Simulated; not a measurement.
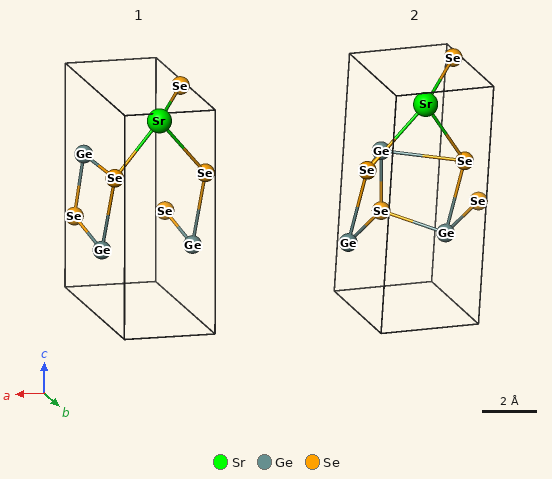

Two geometries of solid SrGe₂Se₃ (built on the SrCu2O3-65 type type), drawn at one scale. One is the start of a relaxation, the other its converged end. The picture is a ball-and-stick view of the cell of the calculation, reduced to other axes, seen from a free direction. Lengths and directions refer to the drawn axes.

Theory: DFT, PBEsol, plane waves, PAW. Set-up: plane-wave cutoff 420 eV; k-point mesh 4 × 4 × 4; occupations fermi dirac; smearing width 0.05 eV; no spin polarisation; cell and atoms relaxed; force threshold 0.01 eV/Å; at most 120 steps.

Which geometry has the lower energy?

Answer. Structure 2 is the relaxed one. Case: shaken. Over 21 accepted moves (26 points after the start) the energy falls by 352 meV per atom. Largest force component: 1.4 eV/Å at the start, 0.0022 eV/Å at the end. Pressure: 1.75 GPa at the start and 0.00 GPa at the end. The line search rejected the trial steps at points 13, 16, 21 of the run. At 2 points the geometry stayed and the basis and grid were re-selected for the new cell (energy shift of 0.4 meV per atom at most each time). The largest move relative to the cell is that of a Se atom, 1.42 Å along −a. Largest moves by element: Se 1.42 Å, Ge 0.95 Å, Sr 0.33 Å. Cell: a 3.819 → 4.092 Å (+7.1 %), b 5.136 → 4.074 Å (−20.7 %), c 8.493 → 9.090 Å (+7.0 %), α 106.4° → 102.9°, β 90.1° → 94.1°, γ 90.3° → 90.0°. Volume −7.8 %. Some distances before and after: Ge–Se 4.609 → 2.697 Å, Ge–Se 4.578 → 2.695 Å, Se–Sr 3.943 → 5.721 Å, Ge–Se 4.682 → 3.233 Å. New bonds form, among them: Ge–Se (4.58 → 2.69 Å), Ge–Se (4.61 → 2.70 Å). Bonds break, among them: Ge–Se (2.61 → 3.86 Å). Among the angles between lasting bonds that change: Ge–Se–Ge 171.2° → 103.5°, Se–Ge–Se 171.2° → 103.5°, Sr–Se–Sr 115.0° → 85.1°. The space group (tolerance 0.01 Å) goes from P1 (No. 1) to Cm (No. 8).

The PBEsol relaxation behind this (6 atoms in its input) took 4.2 min of wall time on 2 threads of Intel Xeon Platinum 8488C (Sapphire Rapids), with a peak memory of 0.68 GiB. Command: `dft run input.yaml --threads 2 --pin off --max-ram 2211MiB --backend cpu --events-out ev --progress --plain --runs-dir out`. The host was shared, so the time is rough. The program was a development build.
